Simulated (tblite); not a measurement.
**Run report: C₅H₈BF₃Si, geometry relaxation (part 1 of 4)**

C₅H₈BF₃Si, computed with GFN2-xTB geometry optimisation, gas phase (tblite 0.8.0).

It belongs to a series of runs on one base structure; here: H on Si replaced by CH2CF3.

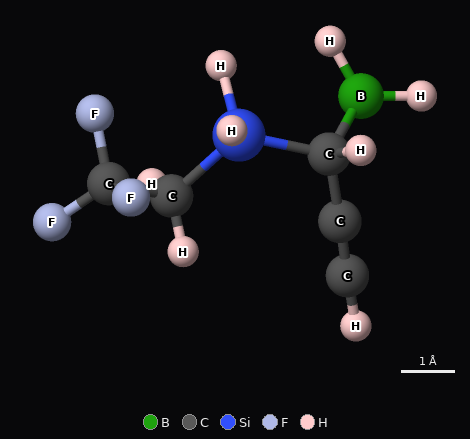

**Figure 1.** The structure as given in the input (ball-and-stick view, seen at a tilt). Bond lengths as drawn: B–C 1.59 Å, B–H 1.17 to 1.21 Å, C–C 1.19 to 1.53 Å, C–F 1.37 Å, C–H 1.09 to 1.14 Å, C–Si 1.81 to 1.84 Å and H–Si 1.47 to 1.49 Å.

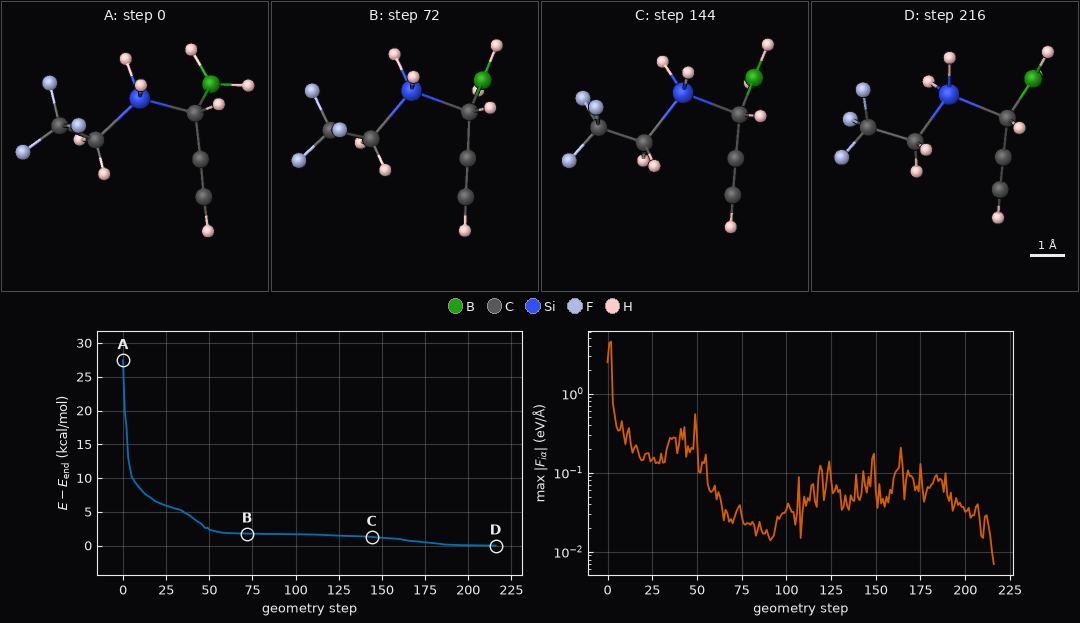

**Figure 2.** Frames of the relaxation (ball-and-stick view, seen at a tilt) above the curves, on which the letters mark them (steps are counted from 0).

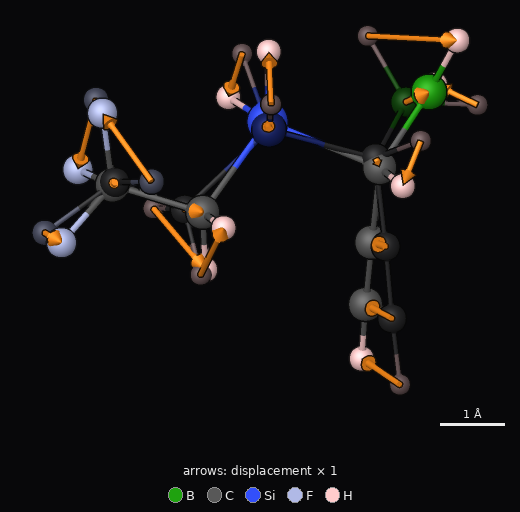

**Figure 3.** Start (faint) and end (solid) with the displacements as orange arrows, at true length (ball-and-stick view, seen at a tilt). The two geometries are laid on each other by the best rigid fit. The energy falls by 27.5 kcal/mol in 216 geometry steps. Largest force component: 2.5 eV/Å at the start, 0.007 eV/Å at the end. The atom that moves furthest after the best rigid fit is H11 (2.03 Å). By element the largest moves are H 2.03 Å, F 1.53 Å, C 0.92 Å, B 0.76 Å, Si 0.25 Å. Distances before and after: C2–Si5 1.812 → 1.928 Å, Si5–C6 1.839 → 1.915 Å, C2–H13 1.142 → 1.094 Å, B1–C2 1.590 → 1.550 Å. Among the angles that change: C2–Si5–C6 118.4° → 105.4°, B1–C2–C3 108.0° → 116.5°, B1–C2–H13 105.0° → 113.4°. (Atoms are counted from 1 in the order of the input.)

These pictures come from the run below.

**Input file**
```
{"job": {"kind": "relax", "xc": "GFN2-xTB", "basis": "xTB"}, "charge": 0, "multiplicity": 1}
B      2.276800     1.505800    -0.673500
C      1.492500     0.413100     0.174500
C      1.936900    -0.895800    -0.261900
C      2.286000    -1.957900    -0.662000
Si    -0.297900     0.663700     0.058800
C     -1.311000    -0.636900    -0.755200
C     -2.730700    -0.436300    -0.223600
F     -2.651200    -0.583900     1.134900
F     -3.036200     0.873900    -0.503400
F     -3.625200    -1.283600    -0.827000
H      1.632000     2.509200    -0.862100
H      3.440900     1.586000    -0.542900
H      1.809800     0.594400     1.256500
H      2.626200    -2.935200    -0.992000
H     -0.834600     0.837500     1.433000
H     -0.560700     1.930500    -0.644600
H     -1.408700    -0.500500    -1.847300
H     -1.053700    -1.677500    -0.538500
```

The first line tells a small driver script what to run in tblite; the rest is the geometry in Å.

Run as:
```bash
OMP_NUM_THREADS=1 python <driver script> task.json out
```

**Log**
```
step      E/eV     max force
  0    -866.27412    2.641
  1    -866.59889    4.796
  2    -866.70105    5.088
  3    -866.90222    0.852
  4    -866.96390    0.609
  5    -867.02328    0.479
  6    -867.03872    0.351
  7    -867.05861    0.365
  8    -867.07326    0.474
  9    -867.08796    0.335
 10    -867.09957    0.245
 11    -867.11222    0.337
 12    -867.12458    0.393
 13    -867.13529    0.247
 14    -867.14326    0.275
 15    -867.14996    0.279
 16    -867.15736    0.256
 17    -867.16610    0.218
 18    -867.17497    0.217
 19    -867.18194    0.166
 20    -867.18661    0.148
 21    -867.19070    0.193
 22    -867.19552    0.209
 23    -867.20061    0.213
 24    -867.20508    0.173
 25    -867.20863    0.170
 26    -867.21179    0.180
 27    -867.21527    0.142
 28    -867.21914    0.166
 29    -867.22291    0.159
 30    -867.22618    0.214
 31    -867.22900    0.170
 32    -867.23170    0.138
 33    -867.23501    0.197
 34    -867.24002    0.248
 35    -867.24738    0.361
 36    -867.25611    0.368
 37    -867.26212    0.316
 38    -867.26790    0.323
 39    -867.27511    0.206
 40    -867.28383    0.252
 41    -867.29184    0.415
 42    -867.30081    0.282
 43    -867.30852    0.435
 44    -867.31489    0.160
 45    -867.32203    0.257
 46    -867.33115    0.200
 47    -867.34704    0.248
 48    -867.35332    0.225
 49    -867.35036    0.644
 50    -867.36274    0.313
 51    -867.36673    0.104
 52    -867.36878    0.104
 53    -867.37213    0.151
 54    -867.37477    0.171
 55    -867.37745    0.187
 56    -867.37938    0.105
 57    -867.38107    0.081
 58    -867.38243    0.075
 59    -867.38320    0.069
 60    -867.38400    0.079
 61    -867.38484    0.068
 62    -867.38556    0.066
 63    -867.38599    0.051
 64    -867.38625    0.039
 65    -867.38651    0.028
 66    -867.38678    0.034
 67    -867.38700    0.031
 68    -867.38718    0.029
 69    -867.38737    0.029
 70    -867.38755    0.031
 71    -867.38773    0.034
 72    -867.38793    0.036
 73    -867.38821    0.038
 74    -867.38859    0.040
 75    -867.38896    0.036
 76    -867.38921    0.030
 77    -867.38938    0.030
 78    -867.38957    0.032
 79    -867.38980    0.028
 80    -867.39000    0.022
 81    -867.39012    0.024
 82    -867.39021    0.022
 83    -867.39034    0.021
 84    -867.39053    0.024
 85    -867.39075    0.028
 86    -867.39090    0.021
 87    -867.39100    0.020
 88    -867.39109    0.020
 89    -867.39120    0.025
 90    -867.39130    0.021
 91    -867.39137    0.015
 92    -867.39142    0.016
 93    -867.39150    0.020
 94    -867.39162    0.025
 95    -867.39176    0.031
 96    -867.39188    0.031
 97    -867.39197    0.030
 98    -867.39209    0.032
 99    -867.39227    0.032
100    -867.39252    0.039
101    -867.39276    0.043
102    -867.39296    0.043
103    -867.39316    0.040
104    -867.39340    0.034
105    -867.39365    0.026
106    -867.39381    0.037
107    -867.39386    0.094
108    -867.39395    0.021
109    -867.39403    0.037
110    -867.39421    0.056
111    -867.39439    0.043
112    -867.39466    0.052
113    -867.39503    0.060
114    -867.39550    0.080
115    -867.39597    0.082
116    -867.39622    0.051
117    -867.39654    0.043
118    -867.39705    0.100
119    -867.39789    0.140
120    -867.39889    0.130
121    -867.39956    0.051
122    -867.40006    0.070
123    -867.40059    0.109
124    -867.40095    0.150
125    -867.40145    0.091
126    -867.40186    0.061
127    -867.40224    0.062
128    -867.40257    0.073
129    -867.40303    0.059
130    -867.40322    0.068
131    -867.40344    0.035
132    -867.40357    0.037
133    -867.40398    0.052
134    -867.40422    0.039
135    -867.40454    0.045
136    -867.40511    0.067
137    -867.40557    0.050
138    -867.40604    0.048
139    -867.40632    0.104
140    -867.40683    0.060
141    -867.40715    0.049
142    -867.40763    0.069
143    -867.40837    0.133
144    -867.40926    0.073
145    -867.41023    0.058
146    -867.41140    0.093
147    -867.41280    0.069
148    -867.41315    0.210
149    -867.41429    0.217
150    -867.41513    0.059
151    -867.41567    0.043
152    -867.41634    0.075
153    -867.41669    0.049
154    -867.41756    0.054
155    -867.41835    0.049
156    -867.41911    0.063
157    -867.41975    0.048
158    -867.42028    0.072
159    -867.42097    0.061
160    -867.42230    0.087
161    -867.42429    0.108
162    -867.42700    0.128
163    -867.42997    0.126
164    -867.43101    0.256
165    -867.43302    0.138
166    -867.43446    0.056
167    -867.43515    0.094
168    -867.43597    0.111
169    -867.43694    0.097
170    -867.43795    0.100
171    -867.43931    0.094
172    -867.44080    0.076
173    -867.44232    0.080
174    -867.44347    0.068
175    -867.44412    0.149
176    -867.44505    0.076
177    -867.44591    0.051
178    -867.44713    0.063
179    -867.44850    0.072
180    -867.44964    0.071
181    -867.45089    0.071
182    -867.45195    0.090
183    -867.45326    0.090
184    -867.45458    0.112
185    -867.45640    0.096
186    -867.45766    0.088
187    -867.45847    0.096
188    -867.45906    0.072
189    -867.45963    0.107
190    -867.46009    0.056
191    -867.46048    0.046
192    -867.46088    0.070
193    -867.46121    0.036
194    -867.46154    0.040
195    -867.46192    0.056
196    -867.46221    0.044
197    -867.46241    0.053
198    -867.46255    0.038
199    -867.46273    0.038
200    -867.46296    0.033
201    -867.46324    0.044
202    -867.46353    0.040
203    -867.46381    0.032
204    -867.46405    0.037
205    -867.46425    0.040
206    -867.46439    0.053
207    -867.46449    0.053
208    -867.46457    0.037
209    -867.46465    0.018
210    -867.46471    0.018
211    -867.46476    0.031
212    -867.46482    0.032
213    -867.46487    0.024
214    -867.46492    0.020
215    -867.46496    0.011
216    -867.46498    0.009
```

**Trajectory as extended XYZ (Å, eV, eV/Å), 44 of the 217 frames kept, from step=0 to step=216**
```
18
Properties=species:S:1:pos:R:3:forces:R:3 step=0 energy=-866.27412
B     2.2768    1.5058   -0.6735   -0.1770   1.2990   1.4100
C     1.4925    0.4131    0.1745    2.4970  -0.2400   0.2700
C     1.9369   -0.8958   -0.2619   -0.2560   0.9530   0.7320
C     2.2860   -1.9579   -0.6620    0.7440  -2.1820  -0.7290
Si   -0.2979    0.6637    0.0588   -1.8110   1.6080   1.0540
C    -1.3110   -0.6369   -0.7552   -1.6660  -1.4170  -1.1190
C    -2.7307   -0.4363   -0.2236    1.8700   0.3260  -0.5090
F    -2.6512   -0.5839    1.1349   -1.4630  -0.1620  -1.1370
F    -3.0362    0.8739   -0.5034   -0.8390  -1.2130   0.5310
F    -3.6252   -1.2836   -0.8270    0.5230   1.1990   1.2590
H     1.6320    2.5092   -0.8621    0.7360  -0.6460  -0.3990
H     3.4409    1.5860   -0.5429   -0.0960  -0.2490  -0.5550
H     1.8098    0.5944    1.2565   -0.1850  -0.3550  -1.2180
H     2.6262   -2.9352   -0.9920   -0.4170   1.1420   0.3420
H    -0.8346    0.8375    1.4330    0.2410   0.0570  -0.1580
H    -0.5607    1.9305   -0.6446   -0.1700  -0.1020  -0.0390
H    -1.4087   -0.5005   -1.8473    0.2900  -0.2200   0.4010
H    -1.0537   -1.6775   -0.5385    0.1790   0.2010  -0.1390
18
Properties=species:S:1:pos:R:3:forces:R:3 step=5 energy=-867.02328
B     2.3000    1.5792   -0.5528    0.0840   0.1260   0.1030
C     1.5278    0.4111    0.1537    0.1940   0.1020   0.1640
C     1.9600   -0.9064   -0.2356    0.1730  -0.3870  -0.2220
C     2.2949   -1.9782   -0.6629   -0.1050   0.3760   0.1920
Si   -0.3383    0.7055    0.0899   -0.1530   0.2400   0.1260
C    -1.3151   -0.6632   -0.7844   -0.2960  -0.0820  -0.0440
C    -2.6818   -0.4317   -0.2452   -0.1430   0.0240   0.0480
F    -2.7548   -0.6039    1.0829   -0.0630  -0.0940   0.1740
F    -3.1029    0.8261   -0.4730   -0.0720   0.0880  -0.0170
F    -3.6269   -1.2264   -0.7534   -0.2350  -0.2470  -0.2310
H     1.6764    2.5004   -0.9040    0.2510   0.1240  -0.0530
H     3.4589    1.5712   -0.5996    0.2010  -0.0540  -0.1670
H     1.8188    0.5635    1.2072    0.0020  -0.1350  -0.1110
H     2.6151   -2.9202   -0.9902   -0.0070  -0.0540   0.0020
H    -0.8328    0.8495    1.4657    0.0550   0.0410  -0.0070
H    -0.5900    1.9436   -0.6592   -0.1740  -0.0620   0.0350
H    -1.3858   -0.5247   -1.8644    0.1840  -0.1360   0.0930
H    -1.0323   -1.6892   -0.5511    0.1020   0.1290  -0.0840
18
Properties=species:S:1:pos:R:3:forces:R:3 step=10 energy=-867.09957
B     2.3474    1.6094   -0.5231    0.0220  -0.1310  -0.1770
C     1.5449    0.4306    0.1530   -0.0470   0.0340  -0.0080
C     1.9742   -0.8923   -0.2557   -0.0390   0.0720  -0.1110
C     2.2995   -1.9773   -0.6491   -0.0260   0.1070   0.0220
Si   -0.3525    0.7289    0.1043    0.1030  -0.0960  -0.0660
C    -1.3519   -0.6568   -0.7697    0.2300   0.0240   0.0190
C    -2.7349   -0.4505   -0.2462    0.1500  -0.0310  -0.0810
F    -2.8001   -0.6320    1.0878   -0.1610  -0.0860  -0.1630
F    -3.1428    0.8175   -0.4651   -0.1750  -0.1630   0.0220
F    -3.6715   -1.2526   -0.7821    0.0450   0.0900   0.0510
H     1.7593    2.5394   -0.9165    0.1420   0.0810   0.1080
H     3.5054    1.5533   -0.6528    0.0430  -0.0700  -0.0010
H     1.8312    0.5226    1.2097   -0.0160  -0.0060   0.0300
H     2.6070   -2.9238   -0.9844   -0.0230   0.0380   0.0500
H    -0.8233    0.8667    1.4868    0.0190   0.0160   0.0080
H    -0.6488    1.9444   -0.6585   -0.0560   0.0220   0.0220
H    -1.3451   -0.5559   -1.8543   -0.1350   0.1270   0.0530
H    -1.0066   -1.6652   -0.5605   -0.0760  -0.0280   0.2210
18
Properties=species:S:1:pos:R:3:forces:R:3 step=15 energy=-867.14996
B     2.3955    1.6014   -0.5530    0.0620   0.0670   0.1120
C     1.5565    0.4587    0.1484   -0.0180   0.0260  -0.1390
C     1.9682   -0.8551   -0.3017   -0.0860   0.1250   0.1080
C     2.2975   -1.9542   -0.6403    0.0230  -0.1470  -0.1030
Si   -0.3434    0.7434    0.1078   -0.0640   0.0220  -0.0110
C    -1.3484   -0.6501   -0.7467   -0.1280   0.0260   0.0770
C    -2.7542   -0.4713   -0.2589   -0.1140  -0.0240   0.0550
F    -2.8677   -0.6873    1.0635    0.0570  -0.0210   0.0520
F    -3.2146    0.7784   -0.4628    0.0930   0.0410  -0.0220
F    -3.6805   -1.2718   -0.8198    0.2070  -0.1150  -0.1470
H     1.8746    2.5935   -0.8868    0.0060  -0.0090   0.0510
H     3.5530    1.5052   -0.6971   -0.0540  -0.1540  -0.0310
H     1.8351    0.4945    1.2120    0.0170   0.1030  -0.0790
H     2.5918   -2.9087   -0.9613    0.0010   0.0140   0.0020
H    -0.8049    0.8819    1.4940    0.0050  -0.0220   0.0220
H    -0.7100    1.9453   -0.6452    0.0510   0.0640  -0.0090
H    -1.3487   -0.5438   -1.8308    0.0020  -0.0380   0.0450
H    -1.0084   -1.6539   -0.4978   -0.0600   0.0430   0.0160
18
Properties=species:S:1:pos:R:3:forces:R:3 step=20 energy=-867.18661
B     2.4464    1.6115   -0.5451   -0.0870  -0.0650  -0.0820
C     1.5505    0.4909    0.1070   -0.0320  -0.0400   0.0570
C     1.9442   -0.8330   -0.3212    0.0080  -0.1450  -0.0310
C     2.2843   -1.9319   -0.6556   -0.0570   0.0620   0.0150
Si   -0.3533    0.7706    0.1080    0.0160   0.1130   0.0510
C    -1.3620   -0.6349   -0.7057    0.1000   0.0090  -0.0190
C    -2.7772   -0.4923   -0.2580    0.0750   0.0030  -0.0210
F    -2.9244   -0.7441    1.0540   -0.0940   0.0300  -0.0180
F    -3.2579    0.7484   -0.4632   -0.0670  -0.0440   0.0460
F    -3.6162   -1.3265   -0.8975   -0.0860   0.0000   0.0380
H     1.9782    2.6418   -0.8324    0.0460   0.0510   0.0940
H     3.5785    1.3997   -0.7464   -0.0260  -0.0120  -0.0200
H     1.8389    0.5215    1.1694   -0.0240   0.1310  -0.0150
H     2.5805   -2.8949   -0.9424    0.0080  -0.0340  -0.0430
H    -0.7862    0.8849    1.5073   -0.0060   0.0000   0.0040
H    -0.7374    1.9737   -0.6359    0.0560   0.0440   0.0040
H    -1.3598   -0.5449   -1.7906    0.0760  -0.0970  -0.0060
H    -1.0359   -1.6342   -0.4283    0.0940  -0.0080  -0.0540
18
Properties=species:S:1:pos:R:3:forces:R:3 step=25 energy=-867.20863
B     2.4487    1.5969   -0.5661    0.0340   0.0090   0.0170
C     1.5361    0.4945    0.0882   -0.0180   0.0160  -0.0480
C     1.9187   -0.8416   -0.3207   -0.0460   0.0690   0.0970
C     2.2649   -1.9333   -0.6702   -0.0070  -0.0590   0.0180
Si   -0.3599    0.8093    0.1179   -0.0510  -0.1470  -0.0680
C    -1.3500   -0.6247   -0.6851   -0.0530  -0.0270  -0.0030
C    -2.7806   -0.5073   -0.2610   -0.0450  -0.0260  -0.0140
F    -2.9727   -0.7660    1.0444    0.0910  -0.0450  -0.0170
F    -3.2921    0.7228   -0.4558    0.0480   0.0000  -0.0840
F    -3.5929   -1.3531   -0.9263   -0.0010   0.0340   0.0330
H     2.0452    2.6773   -0.7622    0.0080  -0.0460   0.0740
H     3.5684    1.3365   -0.7831   -0.0370   0.0170  -0.1050
H     1.8352    0.5884    1.1438    0.0170  -0.0290   0.0000
H     2.5755   -2.8957   -0.9508   -0.0360   0.0310  -0.0300
H    -0.7821    0.8882    1.5216   -0.0280   0.0490   0.0120
H    -0.7257    2.0138   -0.6310    0.0080   0.0260   0.0280
H    -1.3340   -0.5779   -1.7734    0.0350   0.0660   0.0010
H    -1.0115   -1.6218   -0.4067    0.0810   0.0630   0.0890
```

Timing: the GFN2-xTB geometry optimisation behind this (18 atoms in its input) needed 3.2 s of wall time on one thread of Arm Neoverse N1, with a peak memory of 0.18 GiB. The host was shared with other jobs.
